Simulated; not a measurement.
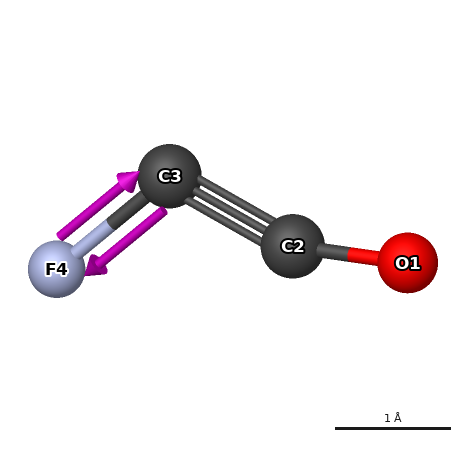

Arrows show the forces on the atoms, 0.3 Å of arrow for 1 eV/Å; forces under a tenth of the largest aren't drawn. State: neutral, doublet. Level of theory: PBE0-D4/def2-TZVP.

> Along which bond is the force strongest?

C3–F4, now 1.421 Å: the forces pull its atoms together, so a first step downhill shortens it.

List the force components in the frame of the picture (x right, y up, z towards the viewer), in eV/Å.

| atom | Fx | Fy | Fz |
| --- | --- | --- | --- |
| O1 | 0.00 | 0.00 | 0.00 |
| C2 | 0.00 | 0.00 | 0.00 |
| C3 | −2.33 | −1.92 | −1.46 |
| F4 | 2.33 | 1.92 | 1.46 |

Cost: the run behind this (4 atoms in its input) needed 26 s of wall time on 2 threads (processor not recorded). The program was a development build.
